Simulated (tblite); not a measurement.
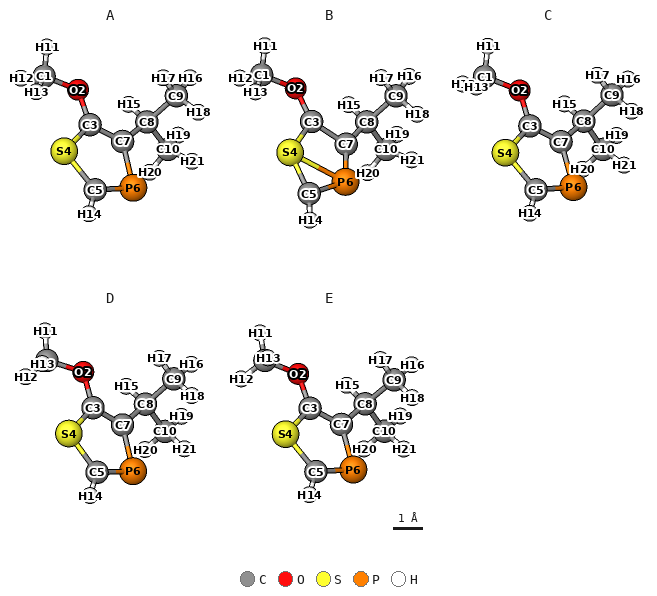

5 geometries from one relaxation of C$_{7}$H$_{11}$OPS, in shuffled order. The picture is a ball-and-stick view, seen at a tilt.

These are results of tblite 0.8.0, GFN2-xTB geometry optimisation, gas phase, not measurements. 

Order the frames from highest to lowest energy.

Answer. B, A, C, D, E. They are steps 0, 5, 32, 56, 111, at +115.1 kcal/mol, +8.40 kcal/mol, +1.36 kcal/mol, +0.45 kcal/mol relative to the last. The largest moves after the best rigid fit, 0.81 Å, are those of H11 and H12. By element the largest moves are H 0.81 Å, C 0.42 Å, P 0.36 Å, S 0.20 Å, O 0.13 Å. Among the contacts that change: S4–P6 2.386 → 2.939 Å, P6–C7 1.555 → 1.774 Å, C3–C7 1.542 → 1.364 Å, C5–P6 1.812 → 1.699 Å. Among the angles between lasting bonds that change: S4–C5–H14 152.7° → 116.1°, S4–C5–P6 86.8° → 118.7°, C5–P6–C7 123.1° → 93.7°. Groups turn about C1–O2 by about 45°. Over 111 geometry steps the energy falls by 115.1 kcal/mol. The run took 0.93 s on 1 thread of Arm Neoverse V2, with other jobs on the host.
